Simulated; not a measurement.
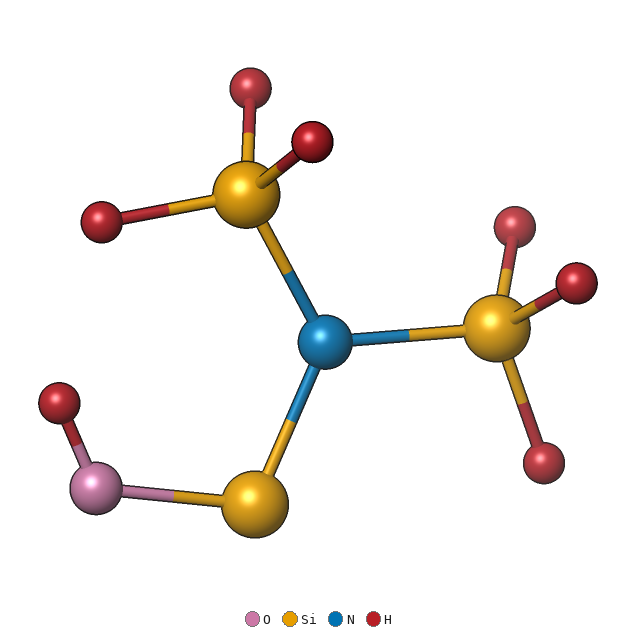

Starting geometry of the run.

The calculation was set up as follows.

```yaml
crystal:
  periodic: [false, false, false]
  atoms:
    - {symbol: O, position_ang: [1.909421, 2.022222, 0.432699]}
    - {symbol: Si, position_ang: [0.378156, 2.013260, -0.168035]}
    - {symbol: N, position_ang: [-0.127848, 0.329669, -0.102416]}
    - {symbol: Si, position_ang: [0.775775, -1.048153, 0.463767]}
    - {symbol: Si, position_ang: [-1.749177, 0.011307, -0.683995]}
    - {symbol: H, position_ang: [2.346864, 1.216756, 0.730220]}
    - {symbol: H, position_ang: [0.954965, -2.045805, -0.621813]}
    - {symbol: H, position_ang: [0.086063, -1.699453, 1.606664]}
    - {symbol: H, position_ang: [2.127072, -0.621716, 0.924569]}
    - {symbol: H, position_ang: [-1.708865, -0.952656, -1.814968]}
    - {symbol: H, position_ang: [-2.579212, -0.578718, 0.398959]}
    - {symbol: H, position_ang: [-2.336213, 1.298187, -1.131650]}
basis:
  gaussian: {orbitals: "6-31G*"}
magnetization: {spin_polarized: true, initial_magnetization: 0}
hamiltonian: {xc: {name: PBE}, dispersion: d3bj}
md: {timestep: 0.5 fs, n_steps: 30, ensemble: nvt_langevin, temperature: 1500, initial_velocities: maxwell_boltzmann, friction: 0.01, seed: 403}
```

It was started with:

```sh
dft run in.yaml --threads 4 --pin off --events-out ev --progress --plain --max-ram 10444MiB
```

Output (its end):

```
mean field -27266.28984952 eV, -1002.0176702149 hartree, gradient 1.9e-5 eV, S^2 0.000000; 1 other end points of the search recorded, 0 dependent functions left out
the calculation of the forces begins
reference -27266.28989159 eV, -1002.0176717610 hartree; 32, 32 occupied and 69, 69 virtual orbitals, 1241 factors
md step    30: t =    15.00 fs  T =   961.3 K  F+E_penalty+E_count = -27266.63777139 eV  E_kin = 1.491038 eV  (33 SCF iters, 3 dispersion substeps)
Total energy: -27266.63781346 eV, -1002.0304576538 hartree
Atom 0 at     2.010031     2.212174     0.255810 Å, force    -0.461688    -1.839917     0.256804 eV/Å
Atom 1 at     0.295771     1.899137    -0.255521 Å, force     2.624705     1.716405     0.534307 eV/Å
Atom 2 at    -0.153643     0.234732    -0.106686 Å, force     0.266064     1.249560     0.265403 eV/Å
Atom 3 at     0.733281    -1.023730     0.613399 Å, force     0.936236    -0.417202     1.393006 eV/Å
Atom 4 at    -1.767481    -0.005022    -0.705204 Å, force     1.513529     0.087881    -1.428600 eV/Å
Atom 5 at     2.732192     1.550171     0.629458 Å, force    -2.002997     1.231523    -0.923254 eV/Å
Atom 6 at     0.463047    -2.153494    -0.251307 Å, force     0.121634    -1.068071    -0.354955 eV/Å
Atom 7 at     0.283026    -1.249120     2.033153 Å, force    -0.092364    -0.171096    -0.132767 eV/Å
Atom 8 at     2.199658    -0.688277     0.775872 Å, force    -0.137560    -0.066302    -0.304831 eV/Å
Atom 9 at    -1.518784    -1.092046    -1.690886 Å, force    -0.346457     0.338757    -1.001621 eV/Å
Atom 10 at    -2.546657    -0.732428     0.144250 Å, force    -1.969779    -1.329451     2.400174 eV/Å
Atom 11 at    -2.248135     1.380446    -0.820145 Å, force    -0.451323     0.267913    -0.703667 eV/Å
Dipole moment:    -0.088998    -0.471072     0.052682 e Å
```

The run converged.

Timing: the calculation behind this (12 atoms in its input) took 32 s (wall time) on 4 threads of Intel Xeon 6975P-C. The host was shared, so the time is rough. The program was a development build.
